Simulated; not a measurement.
**Geometry relaxation of C₃H₁₁BSi₂**

- system: C₃H₁₁BSi₂, SMILES BC1(C)[SiH2]C1[SiH3]
- method: RKS PBE/6-31G*

It belongs to a series of runs on one base structure; here: end point B relaxed. Figures and captions count atoms from 1; the log counts them from 0 in places.

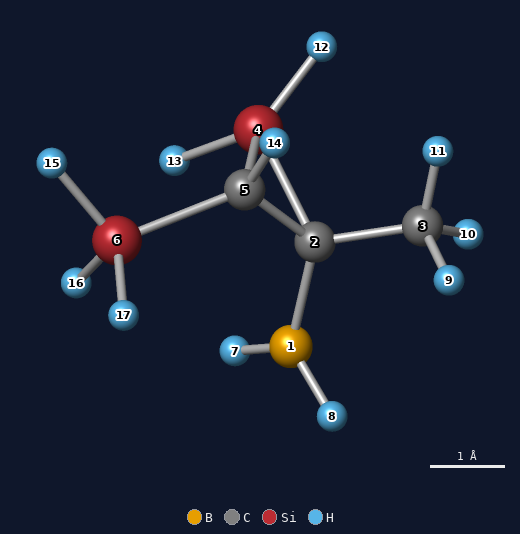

*The starting structure (ball-and-stick view, seen at a tilt; atoms are numbered from 1 in the order of the input).*

Bond lengths as drawn: B–C 1.60 Å, B–H 1.16 to 1.18 Å, C–C 1.49 to 1.50 Å, C–H 1.09 to 1.15 Å, C–Si 1.88 to 1.89 Å and H–Si 1.42 to 1.58 Å.

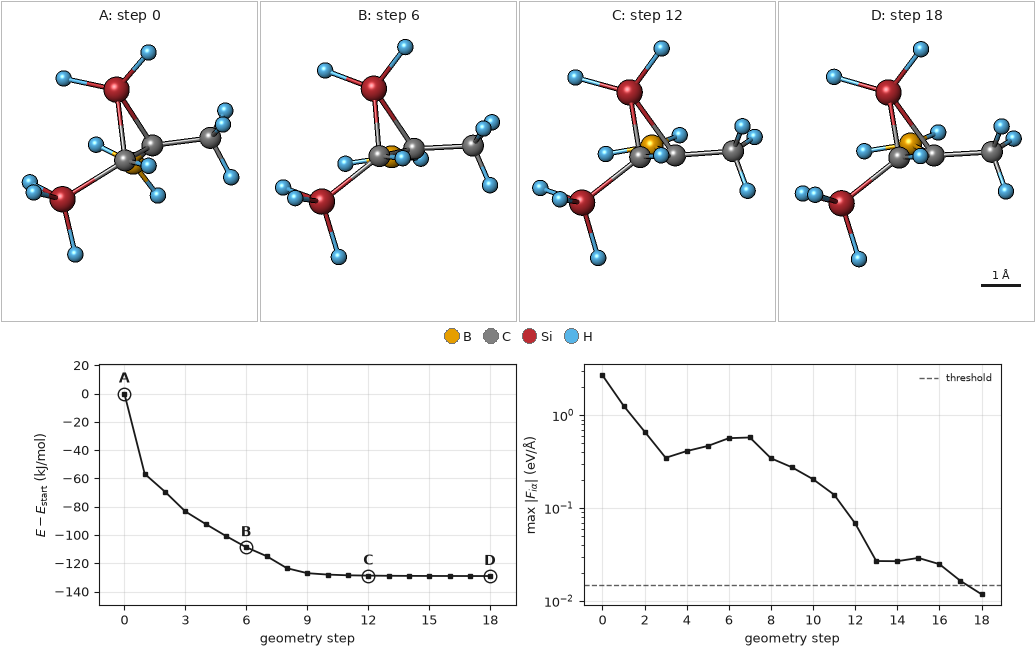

*Frames of the relaxation (ball-and-stick view, seen at a tilt) above the curves, on which the letters mark them (the first geometry is step 0 here and step 1 in the log).*

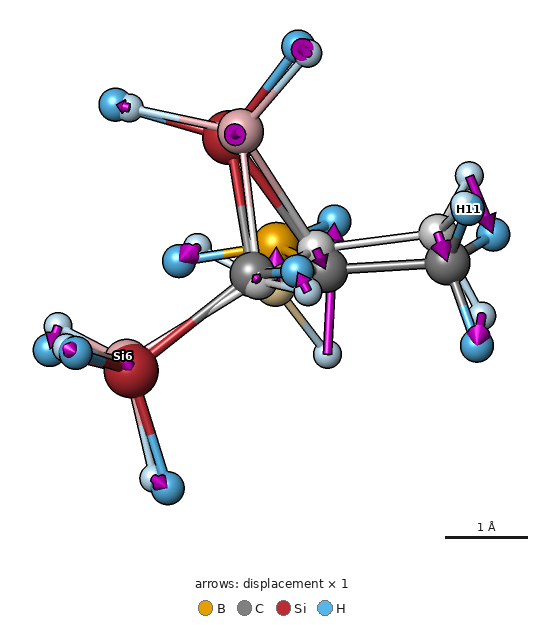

*Start (faint) and end (solid) with the displacements as pink arrows, at true length (ball-and-stick view, seen at a tilt). The two geometries are laid on each other by the best rigid fit.*

The energy falls by 129.0 kJ/mol in 18 geometry steps. Largest force component: 2.7 eV/Å at the start, 0.012 eV/Å at the end. H8 moves most after the best rigid fit: 1.65 Å. Largest moves by element: H 1.65 Å, B 0.50 Å, Si 0.50 Å, C 0.40 Å. Distances before and after: C2–Si4 1.882 → 2.027 Å, Si4–H13 1.585 → 1.490 Å, B1–C2 1.605 → 1.517 Å, Si4–H12 1.421 → 1.494 Å. Among the angles that change: B1–C2–Si4 117.0° → 77.0°, C2–Si4–H13 110.5° → 135.6°, H12–Si4–H13 126.5° → 114.0°. (Atoms are counted from 1 in the order of the input.)

The input and output of the run follow.

Input file
```yaml
crystal:
  periodic: [false, false, false]
  atoms:
    - { symbol: B, position_ang: [-0.3462, -1.6801, -0.6073] }
    - { symbol: C, position_ang: [0.4771, -0.3387, -0.2936] }
    - { symbol: C, position_ang: [0.145, 0.80757, -1.20504] }
    - { symbol: Si, position_ang: [0.53911, 0.22597, 1.50074] }
    - { symbol: C, position_ang: [1.84897, -0.34781, 0.2779] }
    - { symbol: Si, position_ang: [2.69669, -1.96584, 0.77002] }
    - { symbol: H, position_ang: [-0.7798, -2.3047, 0.2645] }
    - { symbol: H, position_ang: [-0.4734, -1.9838, -1.7427] }
    - { symbol: H, position_ang: [0.48261, 0.56536, -2.27893] }
    - { symbol: H, position_ang: [-0.91569, 1.04262, -1.21306] }
    - { symbol: H, position_ang: [0.7171, 1.74533, -0.95168] }
    - { symbol: H, position_ang: [0.37593, 1.62316, 1.70292] }
    - { symbol: H, position_ang: [0.04365, -0.93064, 2.46447] }
    - { symbol: H, position_ang: [2.55296, 0.47393, -0.0061] }
    - { symbol: H, position_ang: [3.75077, -1.7146, 1.72442] }
    - { symbol: H, position_ang: [1.74456, -2.87505, 1.37044] }
    - { symbol: H, position_ang: [3.28478, -2.56985, -0.42683] }
basis:
  gaussian: { orbitals: "6-31G*" }
hamiltonian:
  xc: pbe
relax:
  f_tol: 0.015
  max_steps: 40
```

Command:
```bash
dft run input.yaml --threads 2 --pin off --max-ram 3072MiB --backend cpu --events-out ev --progress --plain --runs-dir out
```

Output
```
The last accepted step is kept in [file] (removed where the run ends without a failure and the disk answers)
Engine: dft, x86_64-unknown-linux-gnu
Functional definition: PBE
  parameter kappa = 0.804
  parameter beta = 0.06672455060314922
  exchange = pbe_x(kappa = kappa, mu = beta*pi^2/3)
  correlation = pbe_c(beta = beta)
1538 factors; their error is unknown
mean field evaluation 1: about -19691.2551 eV, gradient 7.0e1 eV
mean field evaluation 2: about -19633.1354 eV, gradient 1.5e2 eV
mean field evaluation 4: about -19703.8330 eV, gradient 1.3e1 eV
mean field evaluation 8: about -19704.2692 eV, gradient 2.1e-1 eV
mean field evaluation 16: about -19704.1356 eV, gradient 2.4e-3 eV
mean field -19704.13562193 eV, -724.1136281629 hartree, gradient 2.2e-5 eV, S^2 0.000000; 0 other end points of the search recorded, 0 dependent functions left out
the calculation of the forces begins
reference -19704.13566483 eV, -724.1136297396 hartree; 31, 31 occupied and 89, 89 virtual orbitals, 1538 factors
relax step   1: F+E_penalty+E_count = -19704.13562193 eV  Δ(F+E_penalty+E_count) = +0.000e0 eV  max|allowed force component| = 2.690e0 eV/Å  Δτ_max = 0.0000 Å  (30 SCF iters, accepted)
these checks for a lower state are left out or cut short: starts, cluster_reference, orbital_swaps, neighbouring_geometries, increment
1538 factors; their error is unknown
mean field -19704.72386121 eV, -724.1352455578 hartree, gradient 2.2e-5 eV, S^2 0.000000; 0 other end points of the search recorded, 0 dependent functions left out
[... from here on the field's lines of each further geometry are left out, up to the last ...]
relax step   2: F+E_penalty+E_count = -19704.72386121 eV  Δ(F+E_penalty+E_count) = -5.882e-1 eV  max|allowed force component| = 1.269e0 eV/Å  Δτ_max = 0.1948 Å  (29 SCF iters, accepted)
relax step   3: F+E_penalty+E_count = -19704.85497219 eV  Δ(F+E_penalty+E_count) = -1.311e-1 eV  max|allowed force component| = 6.672e-1 eV/Å  Δτ_max = 0.1951 Å  (30 SCF iters, accepted)
relax step   4: F+E_penalty+E_count = -19704.99926091 eV  Δ(F+E_penalty+E_count) = -1.443e-1 eV  max|allowed force component| = 3.482e-1 eV/Å  Δτ_max = 0.2000 Å  (30 SCF iters, accepted)
relax step   5: F+E_penalty+E_count = -19705.09138910 eV  Δ(F+E_penalty+E_count) = -9.213e-2 eV  max|allowed force component| = 4.115e-1 eV/Å  Δτ_max = 0.1999 Å  (30 SCF iters, accepted)
relax step   6: F+E_penalty+E_count = -19705.17935377 eV  Δ(F+E_penalty+E_count) = -8.796e-2 eV  max|allowed force component| = 4.668e-1 eV/Å  Δτ_max = 0.1968 Å  (30 SCF iters, accepted)
relax step   7: F+E_penalty+E_count = -19705.26179905 eV  Δ(F+E_penalty+E_count) = -8.245e-2 eV  max|allowed force component| = 5.665e-1 eV/Å  Δτ_max = 0.1951 Å  (30 SCF iters, accepted)
relax step   8: F+E_penalty+E_count = -19705.32694810 eV  Δ(F+E_penalty+E_count) = -6.515e-2 eV  max|allowed force component| = 5.763e-1 eV/Å  Δτ_max = 0.1676 Å  (30 SCF iters, accepted)
relax step   9: F+E_penalty+E_count = -19705.41516202 eV  Δ(F+E_penalty+E_count) = -8.821e-2 eV  max|allowed force component| = 3.442e-1 eV/Å  Δτ_max = 0.2000 Å  (30 SCF iters, accepted)
relax step  10: F+E_penalty+E_count = -19705.45151501 eV  Δ(F+E_penalty+E_count) = -3.635e-2 eV  max|allowed force component| = 2.751e-1 eV/Å  Δτ_max = 0.1920 Å  (30 SCF iters, accepted)
relax step  11: F+E_penalty+E_count = -19705.46191138 eV  Δ(F+E_penalty+E_count) = -1.040e-2 eV  max|allowed force component| = 2.048e-1 eV/Å  Δτ_max = 0.1167 Å  (29 SCF iters, accepted)
relax step  12: F+E_penalty+E_count = -19705.46716155 eV  Δ(F+E_penalty+E_count) = -5.250e-3 eV  max|allowed force component| = 1.395e-1 eV/Å  Δτ_max = 0.0338 Å  (32 SCF iters, accepted)
relax step  13: F+E_penalty+E_count = -19705.46936878 eV  Δ(F+E_penalty+E_count) = -2.207e-3 eV  max|allowed force component| = 6.843e-2 eV/Å  Δτ_max = 0.0377 Å  (32 SCF iters, accepted)
relax step  14: F+E_penalty+E_count = -19705.47069040 eV  Δ(F+E_penalty+E_count) = -1.322e-3 eV  max|allowed force component| = 2.694e-2 eV/Å  Δτ_max = 0.0269 Å  (32 SCF iters, accepted)
relax step  15: F+E_penalty+E_count = -19705.47140549 eV  Δ(F+E_penalty+E_count) = -7.151e-4 eV  max|allowed force component| = 2.684e-2 eV/Å  Δτ_max = 0.0384 Å  (32 SCF iters, accepted)
relax step  16: F+E_penalty+E_count = -19705.47191489 eV  Δ(F+E_penalty+E_count) = -5.094e-4 eV  max|allowed force component| = 2.911e-2 eV/Å  Δτ_max = 0.0576 Å  (31 SCF iters, accepted)
relax step  17: F+E_penalty+E_count = -19705.47217451 eV  Δ(F+E_penalty+E_count) = -2.596e-4 eV  max|allowed force component| = 2.494e-2 eV/Å  Δτ_max = 0.0308 Å  (32 SCF iters, accepted)
relax step  18: F+E_penalty+E_count = -19705.47240503 eV  Δ(F+E_penalty+E_count) = -2.305e-4 eV  max|allowed force component| = 1.647e-2 eV/Å  Δτ_max = 0.0411 Å  (32 SCF iters, accepted)
the calculation of the forces begins
reference -19705.47251268 eV, -724.1627579921 hartree; 31, 31 occupied and 89, 89 virtual orbitals, 1538 factors
relax step  19: F+E_penalty+E_count = -19705.47247025 eV  Δ(F+E_penalty+E_count) = -6.522e-5 eV  max|allowed force component| = 1.182e-2 eV/Å  Δτ_max = 0.0152 Å  (32 SCF iters, accepted)
1538 factors; their error is unknown
mean field evaluation 160: about -19705.4725 eV, gradient 3.4e-2 eV
mean field -19705.47247025 eV, -724.1627564328 hartree, gradient 2.2e-5 eV, S^2 0.000000; 1 other end points of the search recorded, 0 dependent functions left out
the calculation of the forces begins
reference -19705.47251268 eV, -724.1627579921 hartree; 31, 31 occupied and 89, 89 virtual orbitals, 1538 factors
Total energy: -19705.47251268 eV, -724.1627579921 hartree
Atom 0 at    -0.568011    -1.372660    -0.279692 Å, force    -0.007637    -0.005101    -0.005294 eV/Å
Atom 1 at     0.572350    -0.410751    -0.553039 Å, force     0.003554     0.003292     0.002373 eV/Å
Atom 2 at     0.433915     0.771436    -1.489858 Å, force    -0.000522     0.005253    -0.005434 eV/Å
Atom 3 at     0.219470    -0.149266     1.425506 Å, force    -0.000565    -0.002027     0.000385 eV/Å
Atom 4 at     1.780756    -0.388873     0.365134 Å, force     0.006836    -0.000667    -0.000451 eV/Å
Atom 5 at     2.805334    -1.944800     0.686797 Å, force    -0.011820    -0.001264     0.004749 eV/Å
Atom 6 at    -0.367674    -2.356883     0.402798 Å, force    -0.000590     0.000122    -0.001137 eV/Å
Atom 7 at    -1.630046    -1.233509    -0.833021 Å, force     0.004615    -0.000080     0.003720 eV/Å
Atom 8 at     1.128868     0.613848    -2.337322 Å, force    -0.004669    -0.000262     0.005496 eV/Å
Atom 9 at    -0.586272     0.856164    -1.894641 Å, force     0.005190    -0.000767     0.003023 eV/Å
Atom 10 at     0.721000     1.732906    -1.023173 Å, force    -0.000917    -0.004063    -0.001908 eV/Å
Atom 11 at    -0.118017     1.282396     1.687865 Å, force     0.001665    -0.003081     0.000243 eV/Å
Atom 12 at     0.010268    -1.046852     2.596848 Å, force     0.002406     0.004798    -0.003699 eV/Å
Atom 13 at     2.421909     0.499116     0.244130 Å, force    -0.002122     0.000452    -0.000076 eV/Å
Atom 14 at     3.898330    -1.585050     1.652595 Å, force     0.000131    -0.001510    -0.006988 eV/Å
Atom 15 at     1.987784    -3.048569     1.282367 Å, force     0.002740     0.000773    -0.001406 eV/Å
Atom 16 at     3.434176    -2.445805    -0.583124 Å, force     0.001706     0.004133     0.006405 eV/Å
Dipole moment:     0.219038     0.407319     0.034978 e Å
```

Trajectory as extended XYZ (Å, eV, eV/Å), 6 of the 19 frames kept, from step=1 to step=19
```
17
Properties=species:S:1:pos:R:3:forces:R:3 step=1 energy=-19704.13562
B    -0.3462   -1.6801   -0.6073    1.3743   1.6156  -0.0209
C     0.4771   -0.3387   -0.2936   -2.0035  -0.6034  -0.6354
C     0.1450    0.8076   -1.2050    1.4237   0.5259  -2.0137
Si    0.5391    0.2260    1.5007   -0.2985  -2.6902   0.9706
C     1.8490   -0.3478    0.2779    1.7572  -0.1235   1.1464
Si    2.6967   -1.9658    0.7700   -0.2664   1.0932  -0.7706
H    -0.7798   -2.3047    0.2645   -0.4013  -0.9249   0.8017
H    -0.4734   -1.9838   -1.7427   -0.3956  -0.1335  -0.6169
H     0.4826    0.5654   -2.2789   -0.5083   0.2749   0.9166
H    -0.9157    1.0426   -1.2131   -0.4661   0.1479  -0.1191
H     0.7171    1.7453   -0.9517   -0.4029  -0.4321   0.0272
H     0.3759    1.6232    1.7029   -0.2342   1.3426   0.4389
H     0.0437   -0.9306    2.4645    0.3986   1.3047  -0.5021
H     2.5530    0.4739   -0.0061   -0.4305  -0.4267  -0.1375
H     3.7508   -1.7146    1.7244    0.8269   0.2123   0.7308
H     1.7446   -2.8750    1.3704   -0.6885  -0.6756   0.3508
H     3.2848   -2.5699   -0.4268    0.3149  -0.5070  -0.5667
17
Properties=species:S:1:pos:R:3:forces:R:3 step=5 energy=-19705.09139
B    -0.3496   -1.6127   -0.5297   -0.2402  -0.3349  -0.1775
C     0.4233   -0.3149   -0.3401    0.1749  -0.0076  -0.2083
C     0.2637    0.8249   -1.3489   -0.0599   0.0167   0.0501
Si    0.4017    0.1442    1.5341   -0.1492   0.1115   0.1659
C     1.7929   -0.3662    0.4314    0.1586   0.0666  -0.1490
Si    2.7113   -1.9752    0.7224    0.1293  -0.0874   0.1097
H    -0.2491   -2.5418    0.2548    0.0006   0.2176  -0.2182
H    -1.0457   -1.7584   -1.5258   -0.0675   0.1037   0.4115
H     0.6627    0.5197   -2.3319    0.0633   0.0144  -0.0260
H    -0.8005    1.0815   -1.4902    0.0442  -0.0207  -0.0208
H     0.7924    1.7471   -1.0436   -0.0010  -0.0166   0.0038
H     0.2551    1.5989    1.8455   -0.0579  -0.0422  -0.0554
H    -0.1138   -0.7862    2.5719   -0.0581  -0.0444   0.0145
H     2.4488    0.4638    0.1260    0.0309   0.0175   0.0927
H     3.8666   -1.6980    1.6449   -0.0077  -0.0057  -0.0083
H     1.8106   -2.9823    1.3713    0.1203  -0.0166   0.0160
H     3.2737   -2.5717   -0.5420   -0.0807   0.0283  -0.0009
17
Properties=species:S:1:pos:R:3:forces:R:3 step=8 energy=-19705.32695
B    -0.4321   -1.5392   -0.4292   -0.3579  -0.0173  -0.4028
C     0.5258   -0.3598   -0.4366    0.1811  -0.0420  -0.1891
C     0.3496    0.8145   -1.3977    0.0401   0.0278   0.0014
Si    0.3157    0.0448    1.4597   -0.0854  -0.1077   0.1630
C     1.8224   -0.3697    0.4310   -0.1983   0.1127  -0.1704
Si    2.7755   -1.9674    0.7272    0.0133  -0.0227   0.0155
H    -0.1946   -2.5108    0.2538   -0.0919   0.0419  -0.0025
H    -1.4234   -1.5505   -1.1775    0.4783   0.1335   0.5763
H     0.8098    0.5678   -2.3739    0.0122   0.0004   0.0658
H    -0.7176    1.0261   -1.5761    0.0237  -0.0327  -0.0375
H     0.8280    1.7457   -1.0387   -0.0092  -0.0285   0.0038
H     0.0526    1.4884    1.7388   -0.0593  -0.0343  -0.0432
H    -0.2099   -0.9057    2.4820    0.0437   0.0208  -0.0352
H     2.4734    0.4997    0.2334   -0.0402  -0.0737   0.0433
H     3.9592   -1.6613    1.5993    0.0264   0.0179  -0.0076
H     1.9432   -2.9988    1.4231    0.0240  -0.0018   0.0149
H     3.2667   -2.5509   -0.5683   -0.0005   0.0058   0.0043
17
Properties=species:S:1:pos:R:3:forces:R:3 step=12 energy=-19705.46716
B    -0.5332   -1.3930   -0.3228   -0.0782   0.0211  -0.0390
C     0.5912   -0.4008   -0.5505   -0.0682  -0.0084  -0.0054
C     0.4416    0.7945   -1.4681   -0.0135   0.0547  -0.1395
Si    0.2045   -0.1528    1.4131   -0.0581  -0.0486   0.0971
C     1.7858   -0.3789    0.3845    0.0424   0.0616  -0.0142
Si    2.7957   -1.9428    0.7083    0.0317  -0.0447   0.0147
H    -0.3280   -2.3860    0.3444   -0.0016  -0.0136  -0.0054
H    -1.5929   -1.2541   -0.8909    0.0939  -0.0224   0.0495
H     1.0935    0.6222   -2.3508   -0.0555   0.0364   0.0919
H    -0.5956    0.9066   -1.8322    0.1252  -0.0117   0.0482
H     0.7745    1.7465   -1.0079   -0.0316  -0.0602  -0.0343
H    -0.1776    1.2682    1.6765    0.0221  -0.0236   0.0069
H    -0.0335   -1.0838    2.5579    0.0164   0.0746  -0.0570
H     2.4276    0.5109    0.2781   -0.0153  -0.0261   0.0003
H     4.0084   -1.5479    1.5044   -0.0192  -0.0073  -0.0078
H     2.0361   -2.9719    1.4896   -0.0005   0.0136  -0.0142
H     3.2460   -2.5638   -0.5834    0.0100   0.0045   0.0081
17
Properties=species:S:1:pos:R:3:forces:R:3 step=15 energy=-19705.47141
B    -0.5488   -1.3830   -0.3021    0.0212  -0.0077   0.0122
C     0.5812   -0.4035   -0.5553    0.0007   0.0011   0.0017
C     0.4378    0.7870   -1.4808    0.0106  -0.0068   0.0060
Si    0.2110   -0.1562    1.4191    0.0065   0.0132  -0.0135
C     1.7830   -0.3814    0.3705   -0.0172  -0.0031   0.0046
Si    2.7936   -1.9452    0.6969    0.0128  -0.0180   0.0042
H    -0.3403   -2.3728    0.3702    0.0011   0.0025   0.0014
H    -1.6074   -1.2513   -0.8604   -0.0268   0.0050  -0.0139
H     1.1360    0.6411   -2.3271    0.0028   0.0006  -0.0077
H    -0.5811    0.8685   -1.8875   -0.0166   0.0017  -0.0076
H     0.7173    1.7456   -1.0047    0.0019   0.0046   0.0035
H    -0.1447    1.2696    1.6863   -0.0006   0.0047   0.0003
H     0.0018   -1.0640    2.5802   -0.0045  -0.0126   0.0171
H     2.4247    0.5066    0.2593    0.0059   0.0081  -0.0046
H     3.9601   -1.5627    1.5633   -0.0047  -0.0038  -0.0027
H     2.0024   -2.9994    1.4086    0.0038   0.0044  -0.0091
H     3.3175   -2.5260   -0.5863    0.0031   0.0061   0.0081
17
Properties=species:S:1:pos:R:3:forces:R:3 step=19 energy=-19705.47247
B    -0.5680   -1.3727   -0.2797   -0.0076  -0.0051  -0.0053
C     0.5724   -0.4108   -0.5530    0.0036   0.0033   0.0024
C     0.4339    0.7714   -1.4899   -0.0005   0.0053  -0.0054
Si    0.2195   -0.1493    1.4255   -0.0006  -0.0020   0.0004
C     1.7808   -0.3889    0.3651    0.0068  -0.0007  -0.0005
Si    2.8053   -1.9448    0.6868   -0.0118  -0.0013   0.0047
H    -0.3677   -2.3569    0.4028   -0.0006   0.0001  -0.0011
H    -1.6300   -1.2335   -0.8330    0.0046  -0.0001   0.0037
H     1.1289    0.6138   -2.3373   -0.0047  -0.0003   0.0055
H    -0.5863    0.8562   -1.8946    0.0052  -0.0008   0.0030
H     0.7210    1.7329   -1.0232   -0.0009  -0.0041  -0.0019
H    -0.1180    1.2824    1.6879    0.0017  -0.0031   0.0002
H     0.0103   -1.0469    2.5968    0.0024   0.0048  -0.0037
H     2.4219    0.4991    0.2441   -0.0021   0.0005  -0.0001
H     3.8983   -1.5851    1.6526    0.0001  -0.0015  -0.0070
H     1.9878   -3.0486    1.2824    0.0027   0.0008  -0.0014
H     3.4342   -2.4458   -0.5831    0.0017   0.0041   0.0064
```

Summary

```tsv
quantity	value
outcome	converged
total energy	−19705.4725 eV
mean-field energy	−19705.4725 eV
largest force (length of the vector) at the end	0.013 eV/Å
hardware	2 threads of Intel Xeon (Granite Rapids), 16 GiB of memory available, shared host
wall time	37 s (CPU time 71 s)
peak memory	0.19 GiB
```
